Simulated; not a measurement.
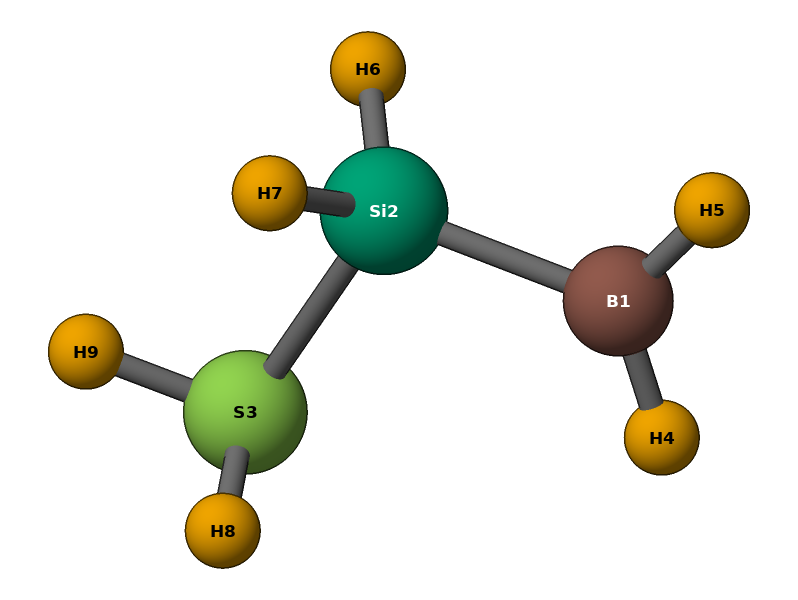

The questions are on Mulliken charges. Charge +1, singlet. Computed geometry: PBE0-D4/def2-TZVP optimisation. No frequency run is at hand to confirm it as a minimum. Level of theory: RKS PBE0-D4/def2-TZVP.

### Which atom carries the highest charge (most positive or least negative)?

H8, H9 (0.26 e).

### And the lowest?

B1 (−0.03 e).

List the Mulliken charges.

```json
{"atom": "B1", "value (e)": "−0.03"}
{"atom": "Si2", "value (e)": "0.12"}
{"atom": "S3", "value (e)": "0.01"}
{"atom": "H4", "value (e)": "0.10"}
{"atom": "H5", "value (e)": "0.11"}
{"atom": "H6", "value (e)": "0.10"}
{"atom": "H7", "value (e)": "0.09"}
{"atom": "H8", "value (e)": "0.26"}
{"atom": "H9", "value (e)": "0.26"}
```

Mulliken values depend strongly on the basis set and can even reverse the polarity of a bond.

Run time: the PBE0-D4/def2-TZVP relaxation behind this (9 atoms in its input) took 43 s on 2 threads of Arm Neoverse V1. The host was shared, so the time is rough. The program was a development build.
